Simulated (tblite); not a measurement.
Energy and gradient calculation, with input and output: C₂H₄BrFSi

C₂H₄BrFSi, computed with GFN1-xTB, U-SCC (tblite 0.8.0).

The geometry comes from this level: GFN2-xTB.

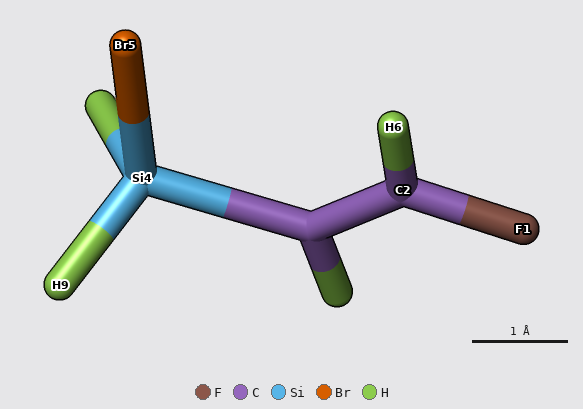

*The input geometry (stick view, seen at a tilt; atoms are numbered from 1 in the order of the input).*

Bond lengths as drawn: Br–Si 2.22 Å, C–C 1.32 Å, C–F 1.34 Å, C–H 1.08 Å, C–Si 1.87 Å and H–Si 1.46 Å.

### Input (job.py)
```python
import json
import numpy as np
from tblite.interface import Calculator
from tblite.interface import symbols_to_numbers

symbols = list(map(str, np.loadtxt("input.xyz", skiprows=2, usecols=0, dtype=str, ndmin=1)))
numbers = np.array(symbols_to_numbers(symbols))
positions = np.loadtxt("input.xyz", skiprows=2, usecols=(1, 2, 3), ndmin=2) / 0.5291772

tb = Calculator("GFN1-xTB", numbers, positions, charge=0, uhf=0)
tb.set("accuracy", 0.1)
tb.add("spin-polarization", 1.0)
res = tb.singlepoint()

print(f"E(total): {res.get('energy') * 627.5095:.8f} kcal/mol")
eps = np.atleast_2d(res.get("orbital-energies")) * 27.211386
occ = np.atleast_2d(res.get("orbital-occupations"))
filled = occ.sum(axis=0) if eps.shape[0] == 1 else occ[0]
homo = np.nonzero(filled > 0.5)[0].max()
print("  MO   occupation   energy/eV")
for i in range(max(0, homo - 4), min(eps.shape[1], homo + 5)):
    print(f"{i + 1:4d} {filled[i]:10.4f} {eps[0, i]:12.4f}")
mu = res.get("dipole") * 2.541746
print(f"|mu|: {np.linalg.norm(mu):.4f} D, components " + " ".join(f"{c:.4f}" for c in mu))
q = res.get("charges")
g = res.get("gradient")
print("atom     charge      dE/dx        dE/dy        dE/dz   (Eh/bohr)")
for i, s in enumerate(symbols):
    print(f"{s:<2}{i + 1:<3} {q[i]:9.4f} {g[i, 0]:12.7f} {g[i, 1]:12.7f} {g[i, 2]:12.7f}")
print(f"gradient norm {np.linalg.norm(g):.6f} Eh/bohr")
out = {k: np.asarray(res.get(k)).tolist() for k in ("energy", "gradient", "charges", "dipole", "orbital-energies", "orbital-occupations")}
out.update(symbols=symbols, positions=(positions * 0.529177210903).tolist())
json.dump(out, open("results.json", "w"))
```

### File input.xyz
```
9

F      2.711580     0.490130    -0.065510
C      1.379270     0.548410    -0.184630
C      0.594200    -0.419760     0.253480
Si    -1.270500    -0.409570     0.126040
Br    -1.878120     1.456710    -0.905060
H      1.063490     1.462170    -0.670440
H      1.059940    -1.277020     0.719060
H     -1.759790    -1.496210    -0.710570
H     -1.900080    -0.354860     1.437630
```

Run as:
```bash
python job.py
```

### Log
```
------------------------------------------------------------
  cycle        total energy    energy error   density error
------------------------------------------------------------
      1     -17.23704283693  -1.7378494E+01   3.6618446E-01
      2     -17.29371383693  -5.6671000E-02   2.1067495E-01
      3     -17.29338611600   3.2772093E-04   7.0151060E-02
      4     -17.29625581013  -2.8696941E-03   1.0700573E-02
      5     -17.29659218361  -3.3637349E-04   3.9013497E-03
      6     -17.29668765336  -9.5469748E-05   1.4560926E-03
      7     -17.29669370344  -6.0500766E-06   3.3366327E-04
      8     -17.29669399321  -2.8977028E-07   3.8090596E-05
      9     -17.29669399498  -1.7669102E-09   9.2444730E-06
     10     -17.29669399538  -4.0278536E-10   2.8205643E-06
     11     -17.29669399540  -2.4112268E-11   3.7832972E-07
------------------------------------------------------------

 total:                                   0.034 sec
E(total): -10853.83980071 kcal/mol
  MO   occupation   energy/eV
  11     1.0000     -12.9467
  12     1.0000     -12.8604
  13     1.0000     -12.4771
  14     1.0000     -12.3363
  15     1.0000     -12.2037
  16     0.0000      -7.4053
  17     0.0000      -5.7289
  18     0.0000      -5.1088
  19     0.0000      -4.2789
|mu|: 1.5010 D, components -0.4815 -1.2666 0.6457
atom     charge      dE/dx        dE/dy        dE/dz   (Eh/bohr)
F 1     -0.2464    0.0038351   -0.0005594    0.0005421
C 2      0.2554   -0.0100870   -0.0028096    0.0008256
C 3     -0.1783    0.0113663    0.0064138   -0.0025159
Si4      0.2709    0.0041918    0.0012178   -0.0003335
Br5     -0.0709    0.0043772   -0.0098551    0.0054869
H 6      0.0315   -0.0014843   -0.0021467    0.0009599
H 7      0.0643   -0.0073985    0.0031366   -0.0021712
H 8     -0.0632   -0.0021922    0.0003022   -0.0051209
H 9     -0.0633   -0.0026082    0.0043003    0.0023269
gradient norm 0.024631 Eh/bohr
```

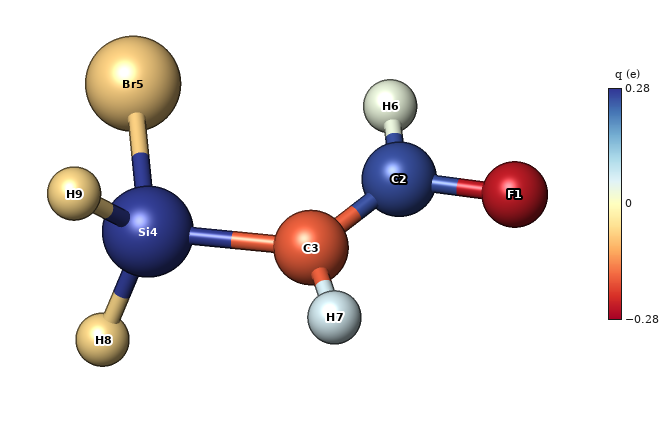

*Mulliken charges, as the colour of each atom (ball-and-stick view, seen at a tilt; atoms are numbered from 1 in the order of the input).*

By element: F −0.25, C −0.18 to +0.26, Si +0.27, Br −0.07 and H −0.06 to +0.06 e.

### Results in brief

- outcome: converged
- total energy: −17.296694 hartree
- basis functions: 38
- largest force: 0.683 eV/Å
- HOMO: −12.20 eV
- LUMO: −7.41 eV
- dipole moment: 1.50 D
- hardware: 1 thread of Intel Xeon @ 2.50GHz (Skylake/Cascade Lake), 189 GiB of memory available, shared host
- wall time: 0.51 s
- peak memory: 0.067 GiB
